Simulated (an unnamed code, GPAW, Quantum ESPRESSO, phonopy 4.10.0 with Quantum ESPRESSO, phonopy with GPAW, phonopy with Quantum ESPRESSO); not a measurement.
## LiGeBr3 (Pm-3m): frozen phonons in the unit cell

Is this structure of LiGeBr3 (Pm-3m) stable at the zone centre, and do the programs agree?

Calculated with Quantum ESPRESSO 7.5; DFT PBE, scalar-relativistic, plane waves, JTH PAW pseudopotentials (first level).

The structure was built from a prototype and need not be the compound's stable phase.

**1. Starting point**

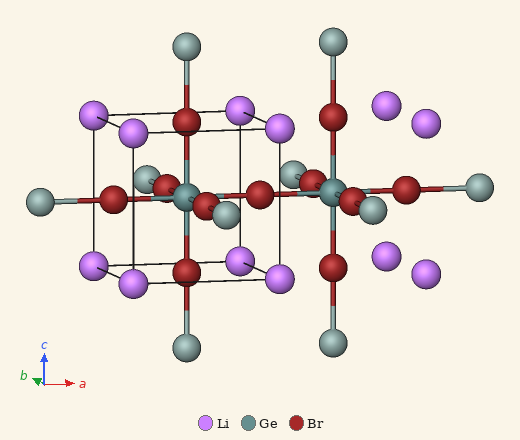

Start, viewed slightly off an axis; lithium purple, germanium teal, bromine red. 2×1×1 cells are drawn. Some periodic images of atoms are drawn too.

**2. A first look**

A cheap run with smearing and empty bands tells whether the crystal has a gap, which sets the smearing width and the k meshes later on.

This step: DFT PBE, scalar-relativistic, plane waves, PAW; PAW set soft_1 (unnamed code).

input.yaml

```yaml
crystal:
  lattice:
    - [5.6056, 0.0, 0.0]
    - [0.0, 5.6056, 0.0]
    - [0.0, 0.0, 5.6056]
  atoms:
    - { symbol: Li, position: [0.0, 0.0, 0.0] }
    - { symbol: Ge, position: [0.5, 0.5, 0.5] }
    - { symbol: Br, position: [0.5, 0.5, 0.0] }
    - { symbol: Br, position: [0.5, 0.0, 0.5] }
    - { symbol: Br, position: [0.0, 0.5, 0.5] }
kpoints:
  mp_grid: { grid: [4, 4, 4] }
hamiltonian:
  xc: pbe
  pseudopotentials: { kind: paw, paw: { folder: soft_1 } }
scf:
  occupations: { method: gaussian, width: 0.1 }
output:
  forces: true
  stress: true
  eigenvalues: true
```

Launch:

```bash
> dft run input.yaml --threads 4 --pin off --max-ram 9216MiB --backend cpu --events-out ev --progress --plain --runs-dir out
```

Numbers of over 12 decimals in the logs are rounded to 6 here.

The program printed:

```text
Engine: dft, x86_64-unknown-linux-gnu
Pseudopotentials: kind: paw
Pseudopotential: Li, paw, valence charge 3, recommended cutoff 420 eV (normal), soft_1/Li.paw
Pseudopotential: Ge, paw, valence charge 14, recommended cutoff 420 eV (normal), soft_1/Ge.paw
Pseudopotential: Br, paw, valence charge 7, recommended cutoff 420 eV (normal), soft_1/Br.paw
Functional definition: PBE
  parameter kappa = 0.804
  parameter beta = 0.066725
  exchange = pbe_x(kappa = kappa, mu = beta*pi^2/3)
  correlation = pbe_c(beta = beta)
Crystal: 5 atoms, lattice volume = 176.143 Å³
Basis set: ecut = 420 eV, 3407 PW (Γ), exchange–correlation on 80×80×80 points (8 copies of the dense FFT grid, shifted against one another)
Bands: 24, of which v1, the nominal top of the filled ones, is band 19 counted from 1 (18 counted from 0)
Symmetry: 48 space group operations
Space group: Pm-3m (ITA 221), of the structure as read, at distance tolerance 5.6e-5 Å
[...]
--- Forces (eV/Å), atoms counted from 1 ---
  atom   1  Li    -0.00000000     0.00000000     0.00000000
  atom   2  Ge     0.00000000    -0.00000000     0.00000000
  atom   3  Br    -0.00000000     0.00000000     0.00000000
  atom   4  Br    -0.00000000     0.00000000     0.00000000
  atom   5  Br     0.00000000     0.00000000     0.00000000
  max |Σ_I F_I| component: 2.43e-29 eV/Å
--- Stress (GPa, compression-positive) ---
       -1.092908       0.000000       0.000000
       -0.000000      -1.092908       0.000000
        0.000000       0.000000      -1.092908
  P = ⅓ Tr σ = -1.0929 GPa (-10.929 kbar)
--- Band table (eV; the first three rows and the last of 10) ---
  k-point 0: bands = [... 15 lower, 0.1795, 0.2375, 0.2375, 0.2375, 3.9212, 7.6363, 7.6363, 7.6363, ... 1 higher]
  k-point 1: bands = [... 15 lower, 0.1089, 0.2243, 0.2243, 0.2370, 4.4277, 5.8229, 6.8156, 7.2928, ... 1 higher]
  k-point 2: bands = [... 15 lower, 0.0414, 0.2340, 0.2340, 0.7913, 3.9840, 5.4152, 5.7167, 7.2782, ... 1 higher]
  k-point 9: bands = [... 15 lower, 0.7723, 0.7723, 0.7723, 2.4190, 3.1771, 3.1771, 3.1771, 4.6499, ... 1 higher]
[key lines of the parts left out:]
SCF converged after 9 iterations
Free energy (F): -12852.676702 eV
Fermi energy:    2.790993 eV
```

The job ended after 1.3 s (4 threads of Intel Xeon at 2.70GHz, shared host; peak memory 0.47 GiB).

Worked out from the results:

| Item | Value |
| --- | --- |
| pressure | -1.093 GPa |
| volume per atom | 35.23 Å³ |
| gap on the k-mesh | 0.7581 eV |

A gap of 0.76 eV opens on this mesh, so the crystal is taken as an insulator; the start stands at -1.1 GPa.

**3. Relaxing the cell, Quantum ESPRESSO PBE**

A level has its own equilibrium cell, which is sought here; levels that aren't relaxed below take the first one's cell. Plane waves with JTH PAW potentials: the basis doesn't move with the atoms and converges with the cutoff.

This step: DFT PBE, scalar-relativistic, plane waves, JTH PAW pseudopotentials (Quantum ESPRESSO 7.5).

relax.py

```python
import os
import numpy as np
from ase.io import read, write
from ase.calculators.espresso import Espresso, EspressoProfile
from ase.constraints import FixSymmetry
from ase.optimize import BFGS
from ase.filters import FrechetCellFilter

def calculator(label):
    return Espresso(profile=EspressoProfile(command='mpirun -n 4 pw.x -nk 4', pseudo_dir=os.path.abspath('pseudo')), directory=label,
                    pseudopotentials={'Li': 'Li.upf', 'Ge': 'Ge.upf', 'Br': 'Br.upf'}, kpts=(4, 4, 4),
                    input_data=dict(ecutwfc=68.0, ecutrho=340.0, occupations='smearing', smearing='gaussian', degauss=0.002, conv_thr=1e-10,
                                    mixing_beta=0.7, electron_maxstep=200, tprnfor=True, tstress=True, disk_io='none'))

atoms = read('POSCAR')
atoms.set_constraint(FixSymmetry(atoms, symprec=1e-3))
atoms.calc = calculator('relax')
opt = BFGS(FrechetCellFilter(atoms), trajectory='relax.traj')
if not opt.run(fmax=0.002, steps=80):
    raise RuntimeError('relaxation not converged')
print('cell', atoms.cell.cellpar().round(4), 'volume per atom', round(atoms.get_volume() / len(atoms), 4))
```

POSCAR

```
Li Ge Br
 1.0000000000000000
     5.6055999999999999    0.0000000000000000    0.0000000000000000
     0.0000000000000000    5.6055999999999999    0.0000000000000000
     0.0000000000000000    0.0000000000000000    5.6055999999999999
 Li  Ge  Br 
   1   1   3
Direct
  0.0000000000000000  0.0000000000000000  0.0000000000000000
  0.4999999999999999  0.4999999999999999  0.4999999999999999
  0.4999999999999999  0.4999999999999999  0.0000000000000000
  0.4999999999999999  0.0000000000000000  0.4999999999999999
  0.0000000000000000  0.4999999999999999  0.4999999999999999
```

Launch:

```bash
> python relax.py
```

The program printed:

```text
[clock times left out]
Step          Energy          fmax
BFGS:    0   -12843.180855        0.235928
BFGS:    1   -12843.183206        0.226994
BFGS:    2   -12843.210207        0.006347
BFGS:    3   -12843.210352        0.000461
cell [ 5.5093  5.5093  5.5093 90.     90.     90.    ] volume per atom 33.4434
```

Step by step:

```csv
step,energy less that of the first step (eV),volume (Å³)
1,0.0000,176.14
2,-0.0024,175.79
3,-0.0294,166.98
4,-0.0295,167.22
```

| conventional cell, symmetrised | before | after | change |
| --- | --- | --- | --- |
| a (Å) | 5.606 | 5.509 | -1.7 % |
| b (Å) | 5.606 | 5.509 | -1.7 % |
| c (Å) | 5.606 | 5.509 | -1.7 % |
| volume (Å³/atom) | 35.23 | 33.44 | -5.1 % |

Final coordinates:

```
Li Ge Br
1.0
     5.50926    0.00000    0.00000
     0.00000    5.50926    0.00000
     0.00000    0.00000    5.50926
Li Ge Br
1 1 3
Cartesian
  0.0000 0.0000 0.0000
  2.7546 2.7546 2.7546
  2.7546 2.7546 0.0000
  2.7546 0.0000 2.7546
  0.0000 2.7546 2.7546
```

Worked out from the results:

- volume per atom: 33.44 Å³

The cutoff is raised for this step, since the stress converges more slowly than the forces and a low one would shrink the cell.

**4. Forces on displaced atoms, Quantum ESPRESSO PBE (own cell)**

At the zone centre all cells move alike, so single atoms of the unit cell are moved, by 0.01 Å along the few directions that symmetry leaves unlike.

forces.py

```python
import os
import numpy as np
from ase.io import read, write
from ase.calculators.espresso import Espresso, EspressoProfile
from glob import glob

def calculator(label):
    return Espresso(profile=EspressoProfile(command='mpirun -n 4 pw.x -nk 4', pseudo_dir=os.path.abspath('pseudo')), directory=label,
                    pseudopotentials={'Li': 'Li.upf', 'Ge': 'Ge.upf', 'Br': 'Br.upf'}, kpts=(4, 4, 4),
                    input_data=dict(ecutwfc=50.0, ecutrho=250.0, occupations='smearing', smearing='gaussian', degauss=0.002, conv_thr=1e-10,
                                    mixing_beta=0.7, electron_maxstep=200, tprnfor=True, tstress=False, disk_io='none'))

forces = []
for name in sorted(glob('POSCAR-*')):
    atoms = read(name, format='vasp')
    atoms.calc = calculator(name.replace('POSCAR', 'disp'))
    forces.append(atoms.get_forces())
    print(name, 'energy', round(atoms.get_potential_energy(), 6), 'eV  largest force', round(float(abs(forces[-1]).max()), 5), 'eV/A', flush=True)
np.save('forces.npy', np.array(forces))
```

POSCAR

```
Li Ge Br
 1.0000000000000000
     5.5092638000000012    0.0000000000000000    0.0000000000000000
     0.0000000000000000    5.5092638000000012    0.0000000000000000
     0.0000000000000000    0.0000000000000000    5.5092638000000012
 Li  Ge  Br 
   1   1   3
Direct
  0.0000000000000000  0.0000000000000000  0.0000000000000000
  0.5000000000000000  0.5000000000000000  0.5000000000000000
  0.5000000000000000  0.5000000000000000  0.0000000000000000
  0.5000000000000000  0.0000000000000000  0.5000000000000000
  0.0000000000000000  0.5000000000000000  0.5000000000000000
```

displace.py

```python
import phonopy
from phonopy.interface.calculator import read_crystal_structure, write_supercells_with_displacements

cell, info = read_crystal_structure('POSCAR', interface_mode='vasp')
ph = phonopy.Phonopy(cell, supercell_matrix=[1, 1, 1], primitive_matrix='P')
ph.generate_displacements(distance=0.01)
write_supercells_with_displacements('vasp', ph.supercell, ph.supercells_with_displacements)
ph.save('phonopy_disp.yaml')
print(len(ph.supercells_with_displacements), 'displaced supercells of', len(ph.supercell), 'atoms')
```

Launch:

```bash
> python displace.py
> python forces.py
```

The program printed:

```text
POSCAR-001 energy -12843.207994 eV  largest force 0.0079 eV/A
POSCAR-002 energy -12843.208024 eV  largest force 0.01325 eV/A
POSCAR-003 energy -12843.20797 eV  largest force 0.00784 eV/A
```

The largest force components lie between 0.0078 and 0.013 eV/Å. The forces are taken at 50 Ry, well under the cutoff of the relaxation, so they carry a larger basis error.

**5. Force constants by phonopy, Quantum ESPRESSO PBE (own cell)**

Forces over shifts give the constants, symmetry fills in the rest, and the drift of the forces is removed so that the acoustic modes vanish at Γ.

phonons.py

```python
import numpy as np
import phonopy

ph = phonopy.load('phonopy_disp.yaml', produce_fc=False, is_nac=False)
f = np.load('forces.npy')
ph.forces = f - f.mean(axis=1, keepdims=True)
ph.produce_force_constants()
ph.symmetrize_force_constants()
ph.run_qpoints([[0, 0, 0]])
print('THz', np.round(ph.qpoints.frequencies[0], 3))
ph.set_irreps([0, 0, 0], degeneracy_tolerance=0.05)
ph.show_irreps()
```

Launch:

```bash
> python phonons.py
```

The program printed:

```text
THz [-5.433 -5.433 -5.433 -2.638 -2.638 -2.638 -1.041 -1.041 -1.041  0.
  0.     0.     1.516  1.516  1.516]

-------------------------------
  Irreducible representations
-------------------------------
q-point: [0. 0. 0.]
Point group: m-3m
Point group at q-point: m-3m

Original rotation matrices:

     1         2         3         4         5         6
 --------  --------  --------  --------  --------  --------
  1  0  0  -1  0  0   0 -1  0   0  1  0  -1  0  0   1  0  0
  0  1  0   0 -1  0   1  0  0  -1  0  0   0 -1  0   0  1  0
  0  0  1   0  0 -1   0  0  1   0  0 -1   0  0  1   0  0 -1

     7         8         9        10        11        12
 --------  --------  --------  --------  --------  --------
  0  1  0   0 -1  0   1  0  0  -1  0  0   0 -1  0   0  1  0
 -1  0  0   1  0  0   0 -1  0   0  1  0  -1  0  0   1  0  0
  0  0  1   0  0 -1   0  0 -1   0  0  1   0  0 -1   0  0  1

    13        14        15        16        17        18
 --------  --------  --------  --------  --------  --------
 -1  0  0   1  0  0   0  1  0   0 -1  0   0  0  1   0  0 -1
  0  1  0   0 -1  0   1  0  0  -1  0  0   1  0  0  -1  0  0
  0  0 -1   0  0  1   0  0 -1   0  0  1   0  1  0   0 -1  0

    19        20        21        22        23        24
 --------  --------  --------  --------  --------  --------
  0  0  1   0  0 -1   0  0  1   0  0 -1   0  0  1   0  0 -1
  0 -1  0   0  1  0  -1  0  0   1  0  0   0  1  0   0 -1  0
  1  0  0  -1  0  0   0 -1  0   0  1  0  -1  0  0   1  0  0

    25        26        27        28        29        30
 --------  --------  --------  --------  --------  --------
  0  0 -1   0  0  1   0  0 -1   0  0  1   0  0 -1   0  0  1
  1  0  0  -1  0  0   0 -1  0   0  1  0  -1  0  0   1  0  0
  0 -1  0   0  1  0  -1  0  0   1  0  0   0  1  0   0 -1  0

    31        32        33        34        35        36
 --------  --------  --------  --------  --------  --------
  0  0 -1   0  0  1   0  1  0   0 -1  0   1  0  0  -1  0  0
[...]
37        38        39        40        41        42
 --------  --------  --------  --------  --------  --------
[...]
43        44        45        46        47        48
 --------  --------  --------  --------  --------  --------
[...]
Transformation matrix:

 1.000  0.000  0.000
 0.000  1.000  0.000
 0.000  0.000  1.000

Rotation matrices after transformation matrix:

     E         i        C4        S4       C4^2       sgh
 --------  --------  --------  --------  --------  --------
[...]
C4        S4       C4^2       sgh       C2        sgd
 --------  --------  --------  --------  --------  --------
[...]
C4^2       sgh       C2        sgd       C3        S6
 --------  --------  --------  --------  --------  --------
[...]
C2        sgd       C3        S6        C4        S4
 --------  --------  --------  --------  --------  --------
[...]
C3        S6        C2        sgd       C3        S6
 --------  --------  --------  --------  --------  --------
[...]
C4        S4        C3        S6        C4        S4
 --------  --------  --------  --------  --------  --------
[...]
0  1  0   0 -1  0   0  0  1   0  0 -1   0  0  1   0  0 -1
  1  0  0  -1  0  0   1  0  0  -1  0  0   0 -1  0   0  1  0

    C3        S6        C2        sgd       C3        S6
 --------  --------  --------  --------  --------  --------
  0 -1  0   0  1  0  -1  0  0   1  0  0   0 -1  0   0  1  0
  0  0  1   0  0 -1   0  0  1   0  0 -1   0  0 -1   0  0  1
 -1  0  0   1  0  0   0  1  0   0 -1  0   1  0  0  -1  0  0

    C2        sgd       C3        S6        C4        S4
 --------  --------  --------  --------  --------  --------
 -1  0  0   1  0  0   0  1  0   0 -1  0   1  0  0  -1  0  0
  0  0 -1   0  0  1   0  0 -1   0  0  1   0  0 -1   0  0  1
  0 -1  0   0  1  0  -1  0  0   1  0  0   0  1  0   0 -1  0

Character table:

  1 (  -5.433): T1u
    ( 3,   0.0) ( 3, 180.0) ( 1,   0.0) ( 1, 180.0) ( 1, 180.0) ( 1,   0.0)
    ( 1,   0.0) ( 1, 180.0) ( 1, 180.0) ( 1,   0.0) ( 1, 180.0) ( 1,   0.0)
    ( 1, 180.0) ( 1,   0.0) ( 1, 180.0) ( 1,   0.0) ( 0,   0.0) ( 0,   0.0)
    ( 1, 180.0) ( 1,   0.0) ( 0,   0.0) ( 0,   0.0) ( 1,   0.0) ( 1, 180.0)
    ( 0,   0.0) ( 0,   0.0) ( 1, 180.0) ( 1,   0.0) ( 0,   0.0) ( 0,   0.0)
    ( 1,   0.0) ( 1, 180.0) ( 0,   0.0) ( 0,   0.0) ( 1,   0.0) ( 1, 180.0)
    ( 0,   0.0) ( 0,   0.0) ( 1, 180.0) ( 1,   0.0) ( 0,   0.0) ( 0,   0.0)
    ( 1, 180.0) ( 1,   0.0) ( 0,   0.0) ( 0,   0.0) ( 1,   0.0) ( 1, 180.0)

  4 (  -2.638): T1u
    ( 3,   0.0) ( 3, 180.0) ( 1,   0.0) ( 1, 180.0) ( 1, 180.0) ( 1,   0.0)
    ( 1,   0.0) ( 1, 180.0) ( 1, 180.0) ( 1,   0.0) ( 1, 180.0) ( 1,   0.0)
    ( 1, 180.0) ( 1,   0.0) ( 1, 180.0) ( 1,   0.0) ( 0,   0.0) ( 0,   0.0)
    ( 1, 180.0) ( 1,   0.0) ( 0,   0.0) ( 0,   0.0) ( 1,   0.0) ( 1, 180.0)
    ( 0,   0.0) ( 0,   0.0) ( 1, 180.0) ( 1,   0.0) ( 0,   0.0) ( 0,   0.0)
    ( 1,   0.0) ( 1, 180.0) ( 0,   0.0) ( 0,   0.0) ( 1,   0.0) ( 1, 180.0)
    ( 0,   0.0) ( 0,   0.0) ( 1, 180.0) ( 1,   0.0) ( 0,   0.0) ( 0,   0.0)
    ( 1, 180.0) ( 1,   0.0) ( 0,   0.0) ( 0,   0.0) ( 1,   0.0) ( 1, 180.0)

  7 (  -1.041): T2u
[...]
10 (  -0.000): T1u
[...]
13 (   1.516): T1u
    ( 3,   0.0) ( 3, 180.0) ( 1,   0.0) ( 1, 180.0) ( 1, 180.0) ( 1,   0.0)
    ( 1,   0.0) ( 1, 180.0) ( 1, 180.0) ( 1,   0.0) ( 1, 180.0) ( 1,   0.0)
    ( 1, 180.0) ( 1,   0.0) ( 1, 180.0) ( 1,   0.0) ( 0,   0.0) ( 0,   0.0)
    ( 1, 180.0) ( 1,   0.0) ( 0,   0.0) ( 0,   0.0) ( 1,   0.0) ( 1, 180.0)
    ( 0,   0.0) ( 0,   0.0) ( 1, 180.0) ( 1,   0.0) ( 0,   0.0) ( 0,   0.0)
    ( 1,   0.0) ( 1, 180.0) ( 0,   0.0) ( 0,   0.0) ( 1,   0.0) ( 1, 180.0)
    ( 0,   0.0) ( 0,   0.0) ( 1, 180.0) ( 1,   0.0) ( 0,   0.0) ( 0,   0.0)
    ( 1, 180.0) ( 1,   0.0) ( 0,   0.0) ( 0,   0.0) ( 1,   0.0) ( 1, 180.0)
```

Numbers from this step:

| Property | Result |
| --- | --- |
| highest optical zone-centre mode (no LO-TO term) | 50.57 cm⁻¹ |
| lowest optical zone-centre mode | -181.2 cm⁻¹ |

No LO-TO term; unit eigenvectors of the mass-weighted matrix. Modes at Γ, with each element's share of the kinetic energy (negative means imaginary):

```csv
mode,frequency (cm⁻¹),symmetry,Li %,Ge %,Br %
1,-181.2,T1u,96,0,4
2,-181.2,T1u,96,0,4
3,-181.2,T1u,96,0,4
4,-88.0,T1u,0,66,34
5,-88.0,T1u,0,66,34
6,-88.0,T1u,0,66,34
7,-34.7,T2u,0,0,100
8,-34.7,T2u,0,0,100
9,-34.7,T2u,0,0,100
10,0.0,T1u,2,23,75
11,0.0,T1u,2,23,75
12,0.0,T1u,2,23,75
13,50.6,T1u,2,12,86
14,50.6,T1u,2,12,86
15,50.6,T1u,2,12,86
```

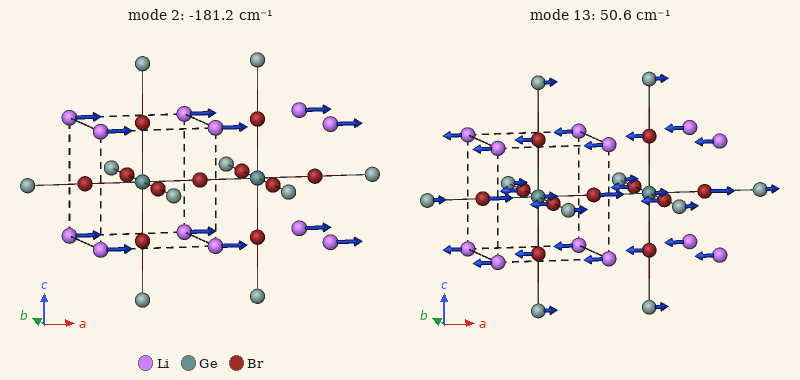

Displacement patterns of modes 2 and 13 at Γ; arrows are exaggerated. 2×1×1 cells are drawn. Some periodic images of atoms are drawn too.

The lowest optical mode at Γ is imaginary, 181i cm⁻¹.

**6. Displaced cells, GPAW PBE**

Plane waves don't move with the atoms and converge with the cutoff; the PAW setups add fixed atomic parts.

This step: DFT PBE, scalar-relativistic, plane waves, GPAW PAW setups (GPAW 26.7.0).

forces.py

```python
import os
import numpy as np
from ase.io import read, write
from gpaw import GPAW, PW, FermiDirac
from glob import glob
from ase.parallel import parprint, world

def calculator(label):
    return GPAW(mode=PW(650), xc='PBE', kpts={'size': (4, 4, 4), 'gamma': True}, occupations=FermiDirac(0.01),
                convergence={'forces': 1e-4, 'density': 1e-7}, maxiter=200, txt=label + '.txt')

forces = []
for name in sorted(glob('POSCAR-*')):
    atoms = read(name, format='vasp')
    atoms.calc = calculator(name.replace('POSCAR', 'disp'))
    forces.append(atoms.get_forces())
    parprint(name, 'energy', round(atoms.get_potential_energy(), 6), 'eV  largest force', round(float(abs(forces[-1]).max()), 5), 'eV/A', flush=True)
if world.rank == 0:
    np.save('forces.npy', np.array(forces))
```

POSCAR is that of step 4.

displace.py is that of step 4.

Launch:

```bash
> python displace.py
> mpirun -n 4 gpaw python forces.py
```

The program printed:

```text
POSCAR-001 energy -14.738201 eV  largest force 0.00689 eV/A
POSCAR-002 energy -14.738223 eV  largest force 0.01196 eV/A
POSCAR-003 energy -14.738183 eV  largest force 0.00847 eV/A
```

Worked out from the results:

* net force left over, by displaced cell: 0, 0, 0 eV/Å

The largest force components lie between 0.0069 and 0.012 eV/Å.

[end of part 1 of 2]

[Host names and launcher messages were left out of these logs when they were recorded.]

[Logs are printed without paths, hosts, clocks, repeated set-up lines and the standing remarks that a program may print on its own settings, such as how far it seeks lower states.]

[Hosts, paths, dates, database ids (printed as entryN), source tags and the programs' standing remarks are cut or masked in the printed files.]
